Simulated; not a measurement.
**Geometry relaxation, with input and output: CH6N (charge +1)**

CH6N, charge +1, SMILES C[NH3+], computed with CCSDTQ/ANO-RCC-MB, RHF, sfX2C.

The geometry comes from this level: PBE0-D4/def2-TZVP. Figures and captions count atoms from 1; the log counts them from 0 in places.

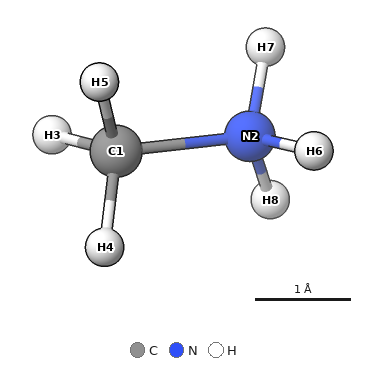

*The structure as given in the input (ball-and-stick view, seen at a tilt; atoms are numbered from 1 in the order of the input).*

### Key numbers

```csv
quantity,value
outcome,converged
total energy,−95.640154 hartree
SCF energy,−95.466249 hartree
MP2 energy,−95.601562 hartree
correlation energy,−0.173905 hartree
basis functions,16
largest force,0.011 eV/Å
T1 diagnostic,0.004
SCF solution under orbital rotations,stable
hardware,"1 thread of Intel Xeon (Granite Rapids), 192 GiB of memory available, shared host"
wall time,37 s
peak memory,0.23 GiB
```

### Remarks

The input asks for low accuracy.

### The input
```yaml
crystal:
  periodic: [false, false, false]
  atoms:
    - {symbol: C, position_ang: [-0.225100, 0.293000, -0.663400]}
    - {symbol: "N", position_ang: [0.218700, -0.284600, 0.644500]}
    - {symbol: H, position_ang: [-0.041000, -0.440800, -1.444600]}
    - {symbol: H, position_ang: [-1.286800, 0.519400, -0.597800]}
    - {symbol: H, position_ang: [0.345600, 1.199300, -0.851500]}
    - {symbol: H, position_ang: [0.065500, 0.371300, 1.413900]}
    - {symbol: H, position_ang: [1.214900, -0.515300, 0.632300]}
    - {symbol: H, position_ang: [-0.291800, -1.142300, 0.866700]}
basis:
  gaussian:
    orbitals: ANO-RCC-MB.json
    fitting:
      mean_field: def2-universal-jkfit
      correlation: def2-SVP-rifit.json
total_charge: 1
correlation:
  method: ccsdtq
  electrons: outside_noble_gas
accuracy: low
scf:
  lower_state_search: standard
relax:
  max_displacement: 0.3
```

Launched with:
```bash
dft run in.yaml --threads 1 --pin off --max-ram 2610MiB --events-out events.jsonl --progress --plain --runs-dir runs
```

### What the program printed
```
The last accepted step is kept in runs//last_step.txt (removed where the run ends without a failure and the disk answers)
Functional definition: HF
  name "HF"
  exchange = exact_x
  correlation = 0
260 factors; integrals over basis functions are off by at most 7.0e-4 eV
180 factors; integrals over basis functions are off by at most 4.1e-2 eV
mean field evaluation 1: about -2597.1246 eV, gradient 8.7e0 eV
mean field evaluation 2: about -2597.3643 eV, gradient 2.4e0 eV
mean field evaluation 4: about -2597.3851 eV, gradient 1.2e-1 eV
mean field evaluation 8: about -2597.3643 eV, gradient 2.4e0 eV
mean field -2597.38520334 eV, -95.4521456519 hartree, gradient 6.0e-7 eV, S^2 0.000000; 0 other end points of the search recorded, 0 dependent functions left out
2 core orbitals not correlated: weight in the atoms' cores, before any rotation towards them, 1.000 or more for the frozen orbitals, at most 0.000 for the correlated occupied ones
reference -2597.38520334 eV, -95.4521456519 hartree; 7, 7 occupied and 7, 7 virtual orbitals, 180 factors
second order -3.21715056 eV of doubles, -0.00000000 eV of singles
cycle   1  -3.79693153 eV  change   -5.8e-1 eV  update   5.4e-2
cycle   2  -4.09118252 eV  change   -2.9e-1 eV  update   2.1e-2
cycle   3  -4.10847093 eV  change   -1.7e-2 eV  update   3.6e-3
cycle   4  -4.11133013 eV  change   -2.9e-3 eV  update   1.2e-3
cycle   5  -4.11130202 eV  change    2.8e-5 eV  update   2.9e-4
cycle   6  -4.11122335 eV  change    7.9e-5 eV  update   8.3e-5
cycle   7  -4.11124299 eV  change   -2.0e-5 eV  update   2.1e-5
cycle   8  -4.11124892 eV  change   -5.9e-6 eV  update   6.5e-6
cycle   9  -4.11124609 eV  change    2.8e-6 eV  update   1.5e-6
cycle  10  -4.11124564 eV  change    4.5e-7 eV  update   4.9e-7
the calculation of the forces begins
relax step   1: F+E_penalty+E_count = -2601.49644898 eV  Δ(F+E_penalty+E_count) = +0.000e0 eV  max|allowed force component| = 3.901e0 eV/Å  Δτ_max = 0.0000 Å  (38 SCF iters, accepted)
these checks for a lower state are left out or cut short: starts, cluster_reference, orbital_swaps, neighbouring_geometries, increment
260 factors; integrals over basis functions are off by at most 8.5e-4 eV
180 factors; integrals over basis functions are off by at most 4.1e-2 eV
mean field -2597.86747598 eV, -95.4698688446 hartree, gradient 1.8e-6 eV, S^2 0.000000; 0 other end points of the search recorded, 0 dependent functions left out
2 core orbitals not correlated: weight in the atoms' cores, before any rotation towards them, 1.000 or more for the frozen orbitals, at most 0.000 for the correlated occupied ones
reference -2597.86747598 eV, -95.4698688446 hartree; 7, 7 occupied and 7, 7 virtual orbitals, 180 factors
second order -3.56806177 eV of doubles, -0.00000000 eV of singles
cycle   1  -4.19844194 eV  change   -6.3e-1 eV  update   6.1e-2
cycle   2  -4.54941088 eV  change   -3.5e-1 eV  update   2.4e-2
cycle   3  -4.57605560 eV  change   -2.7e-2 eV  update   4.9e-3
cycle   4  -4.58062012 eV  change   -4.6e-3 eV  update   1.7e-3
cycle   5  -4.58073987 eV  change   -1.2e-4 eV  update   4.4e-4
cycle   6  -4.58063707 eV  change    1.0e-4 eV  update   1.4e-4
cycle   7  -4.58067358 eV  change   -3.7e-5 eV  update   3.5e-5
cycle   8  -4.58068597 eV  change   -1.2e-5 eV  update   1.2e-5
cycle   9  -4.58067960 eV  change    6.4e-6 eV  update   2.9e-6
cycle  10  -4.58067900 eV  change    6.0e-7 eV  update   1.0e-6
the calculation of the forces begins
relax step   2: F+E_penalty+E_count = -2602.44815499 eV  Δ(F+E_penalty+E_count) = -9.517e-1 eV  max|allowed force component| = 6.920e-1 eV/Å  Δτ_max = 0.0839 Å  (25 SCF iters, accepted)
these checks for a lower state are left out or cut short: starts, cluster_reference, orbital_swaps, neighbouring_geometries, increment
260 factors; integrals over basis functions are off by at most 8.9e-4 eV
180 factors; integrals over basis functions are off by at most 4.2e-2 eV
mean field evaluation 16: about -2597.7480 eV, gradient 1.5e0 eV
mean field -2597.75804356 eV, -95.4658472771 hartree, gradient 3.5e-7 eV, S^2 0.000000; 0 other end points of the search recorded, 0 dependent functions left out
2 core orbitals not correlated: weight in the atoms' cores, before any rotation towards them, 1.000 or more for the frozen orbitals, at most 0.000 for the correlated occupied ones
reference -2597.75804356 eV, -95.4658472771 hartree; 7, 7 occupied and 7, 7 virtual orbitals, 180 factors
second order -3.68917858 eV of doubles, -0.00000000 eV of singles
cycle   1  -4.33238660 eV  change   -6.4e-1 eV  update   6.4e-2
cycle   2  -4.70188040 eV  change   -3.7e-1 eV  update   2.6e-2
cycle   3  -4.73569295 eV  change   -3.4e-2 eV  update   5.7e-3
cycle   4  -4.74107013 eV  change   -5.4e-3 eV  update   1.9e-3
cycle   5  -4.74123358 eV  change   -1.6e-4 eV  update   5.0e-4
cycle   6  -4.74112810 eV  change    1.1e-4 eV  update   1.6e-4
cycle   7  -4.74116684 eV  change   -3.9e-5 eV  update   4.5e-5
cycle   8  -4.74118041 eV  change   -1.4e-5 eV  update   1.5e-5
cycle   9  -4.74117240 eV  change    8.0e-6 eV  update   3.9e-6
cycle  10  -4.74117152 eV  change    8.9e-7 eV  update   1.3e-6
the calculation of the forces begins
relax step   3: F+E_penalty+E_count = -2602.49921508 eV  Δ(F+E_penalty+E_count) = -5.106e-2 eV  max|allowed force component| = 2.981e-1 eV/Å  Δτ_max = 0.0343 Å  (25 SCF iters, accepted)
these checks for a lower state are left out or cut short: starts, cluster_reference, orbital_swaps, neighbouring_geometries, increment
260 factors; integrals over basis functions are off by at most 8.9e-4 eV
180 factors; integrals over basis functions are off by at most 4.2e-2 eV
mean field -2597.76897896 eV, -95.4662491458 hartree, gradient 1.3e-6 eV, S^2 0.000000; 0 other end points of the search recorded, 0 dependent functions left out
2 core orbitals not correlated: weight in the atoms' cores, before any rotation towards them, 1.000 or more for the frozen orbitals, at most 0.000 for the correlated occupied ones
reference -2597.76897896 eV, -95.4662491458 hartree; 7, 7 occupied and 7, 7 virtual orbitals, 180 factors
second order -3.68203710 eV of doubles, -0.00000000 eV of singles
cycle   1  -4.32548483 eV  change   -6.4e-1 eV  update   6.4e-2
cycle   2  -4.69431554 eV  change   -3.7e-1 eV  update   2.6e-2
cycle   3  -4.72678713 eV  change   -3.2e-2 eV  update   5.5e-3
cycle   4  -4.73207326 eV  change   -5.3e-3 eV  update   1.9e-3
cycle   5  -4.73224549 eV  change   -1.7e-4 eV  update   4.9e-4
cycle   6  -4.73214061 eV  change    1.0e-4 eV  update   1.6e-4
cycle   7  -4.73218079 eV  change   -4.0e-5 eV  update   4.3e-5
cycle   8  -4.73219497 eV  change   -1.4e-5 eV  update   1.5e-5
cycle   9  -4.73218710 eV  change    7.9e-6 eV  update   3.8e-6
cycle  10  -4.73218620 eV  change    9.0e-7 eV  update   1.2e-6
the calculation of the forces begins
relax step   4: F+E_penalty+E_count = -2602.50116516 eV  Δ(F+E_penalty+E_count) = -1.950e-3 eV  max|allowed force component| = 9.749e-3 eV/Å  Δτ_max = 0.0101 Å  (24 SCF iters, accepted)
260 factors; integrals over basis functions are off by at most 8.9e-4 eV
180 factors; integrals over basis functions are off by at most 4.2e-2 eV
mean field evaluation 32: about -2597.7293 eV, gradient 3.4e0 eV
mean field -2597.76897896 eV, -95.4662491458 hartree, gradient 1.3e-6 eV, S^2 0.000000; 1 other end points of the search recorded, 0 dependent functions left out
2 core orbitals not correlated: weight in the atoms' cores, before any rotation towards them, 1.000 or more for the frozen orbitals, at most 0.000 for the correlated occupied ones
reference -2597.76897896 eV, -95.4662491458 hartree; 7, 7 occupied and 7, 7 virtual orbitals, 180 factors
second order -3.68203710 eV of doubles, -0.00000000 eV of singles
cycle   1  -4.32548483 eV  change   -6.4e-1 eV  update   6.4e-2
cycle   2  -4.69431554 eV  change   -3.7e-1 eV  update   2.6e-2
cycle   3  -4.72678714 eV  change   -3.2e-2 eV  update   5.5e-3
cycle   4  -4.73207326 eV  change   -5.3e-3 eV  update   1.9e-3
cycle   5  -4.73224550 eV  change   -1.7e-4 eV  update   4.9e-4
cycle   6  -4.73214061 eV  change    1.0e-4 eV  update   1.6e-4
cycle   7  -4.73218082 eV  change   -4.0e-5 eV  update   4.3e-5
cycle   8  -4.73219499 eV  change   -1.4e-5 eV  update   1.5e-5
cycle   9  -4.73218706 eV  change    7.9e-6 eV  update   3.8e-6
cycle  10  -4.73218622 eV  change    8.4e-7 eV  update   1.2e-6
```

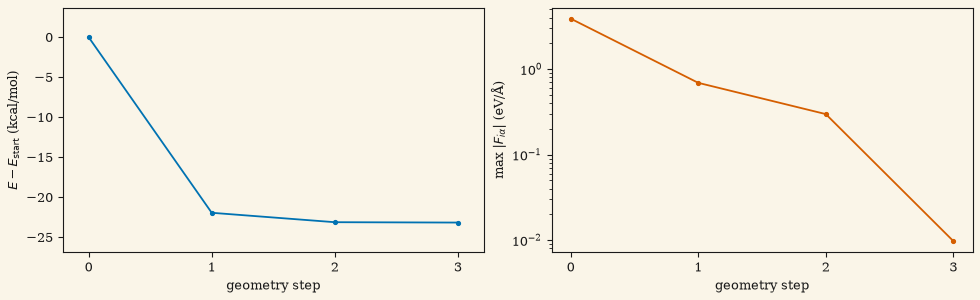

*Progress of the relaxation, step by step (the first geometry is step 0 here and step 1 in the log).*

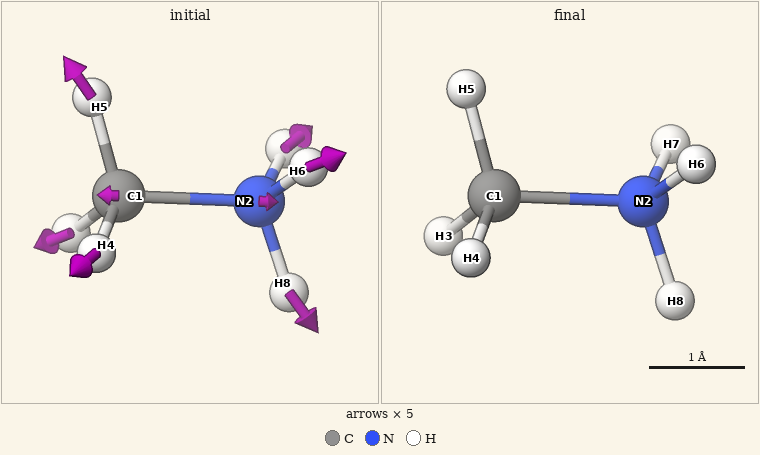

*Before (left) and after (right) the relaxation, at one scale (ball-and-stick view, seen at a tilt). The pink arrows give the displacements, magnified 5 times.*

The largest moves after the best rigid fit, 0.11 Å, are those of H3, H4, H5, H6, H7 and H8. Largest moves by element: H 0.11 Å, C 0.05 Å, N 0.04 Å. Among the contacts that change: C1–N2 1.497 → 1.588 Å, N2–H6 1.023 → 1.111 Å, C1–H3 1.087 → 1.175 Å. The energy falls by 23.2 kcal/mol in 3 geometry steps. The largest force component goes from 3.9 to 0.0097 eV/Å. (Atoms are counted from 1 in the order of the input.)

```
the calculation of the forces begins
Total energy: -2602.50116518 eV, -95.6401537818 hartree
Relativity: scalar
Atom 0 at    -0.239342     0.311427    -0.705212 Å, force    -0.003179     0.004304    -0.009749 eV/Å
Atom 1 at     0.231411    -0.301107     0.681871 Å, force    -0.002866     0.003533    -0.008034 eV/Å
Atom 2 at    -0.036942    -0.487605    -1.543109 Å, force    -0.000473     0.004236     0.008378 eV/Å
Atom 3 at    -1.386811     0.553167    -0.625406 Å, force     0.008743    -0.002855     0.002223 eV/Å
Atom 4 at     0.382187     1.289721    -0.900485 Å, force    -0.003314    -0.007817     0.003991 eV/Å
Atom 5 at     0.062104     0.416157     1.513253 Å, force    -0.001163     0.004124     0.003620 eV/Å
Atom 6 at     1.314153    -0.549311     0.661993 Å, force     0.005447    -0.000937    -0.000929 eV/Å
Atom 7 at    -0.326760    -1.232448     0.917195 Å, force    -0.003195    -0.004587     0.000500 eV/Å
Dipole moment:     0.164009    -0.213411     0.483267 e Å
```

### Trajectory as extended XYZ (Å, eV, eV/Å), 4 frames, from step=1 to step=4
```
8
Properties=species:S:1:pos:R:3:forces:R:3 step=1 energy=-2601.49645
C    -0.2251    0.2930   -0.6634    0.1715  -0.2332   0.5225
N     0.2187   -0.2846    0.6445   -0.4267   0.5610  -1.2709
H    -0.0410   -0.4408   -1.4446    0.5197  -2.1540  -2.4299
H    -1.2868    0.5194   -0.5978   -3.2043   0.7183   0.1032
H     0.3456    1.1993   -0.8515    1.6777   2.7554  -0.6563
H     0.0655    0.3713    1.4139   -0.6167   2.5978   2.9860
H     1.2149   -0.5153    0.6323    3.9008  -0.8890  -0.0883
H    -0.2918   -1.1423    0.8667   -2.0220  -3.3564   0.8337
8
Properties=species:S:1:pos:R:3:forces:R:3 step=2 energy=-2602.44816
C    -0.2321    0.3021   -0.6840   -0.1450   0.1868  -0.4244
N     0.2279   -0.2966    0.6716    0.0378  -0.0482   0.1094
H    -0.0395   -0.4728   -1.5205    0.1125  -0.4130  -0.3844
H    -1.3609    0.5458   -0.6223   -0.5603   0.1058   0.0732
H     0.3706    1.2669   -0.8914    0.3214   0.4735  -0.0642
H     0.0621    0.4076    1.4895   -0.1053   0.4536   0.5375
H     1.2920   -0.5410    0.6532    0.6920  -0.1616  -0.0050
H    -0.3201   -1.2120    0.9040   -0.3531  -0.5969   0.1578
8
Properties=species:S:1:pos:R:3:forces:R:3 step=3 energy=-2602.49921
C    -0.2423    0.3153   -0.7140    0.1011  -0.1317   0.2981
N     0.2316   -0.3013    0.6823   -0.0483   0.0630  -0.1426
H    -0.0357   -0.4908   -1.5439   -0.0153   0.0268  -0.0265
H    -1.3897    0.5531   -0.6234    0.0021   0.0134  -0.0383
H     0.3847    1.2920   -0.8993   -0.0206   0.0038  -0.0347
H     0.0629    0.4150    1.5151   -0.0067   0.0094  -0.0180
H     1.3145   -0.5502    0.6641   -0.0050   0.0081  -0.0191
H    -0.3259   -1.2331    0.9192   -0.0072   0.0072  -0.0188
8
Properties=species:S:1:pos:R:3:forces:R:3 step=4 energy=-2602.50117
C    -0.2393    0.3114   -0.7052   -0.0032   0.0043  -0.0097
N     0.2314   -0.3011    0.6819   -0.0029   0.0035  -0.0080
H    -0.0369   -0.4876   -1.5431   -0.0005   0.0042   0.0084
H    -1.3868    0.5532   -0.6254    0.0087  -0.0029   0.0022
H     0.3822    1.2897   -0.9005   -0.0033  -0.0078   0.0040
H     0.0621    0.4162    1.5133   -0.0012   0.0041   0.0036
H     1.3142   -0.5493    0.6620    0.0054  -0.0009  -0.0009
H    -0.3268   -1.2324    0.9172   -0.0032  -0.0046   0.0005
```
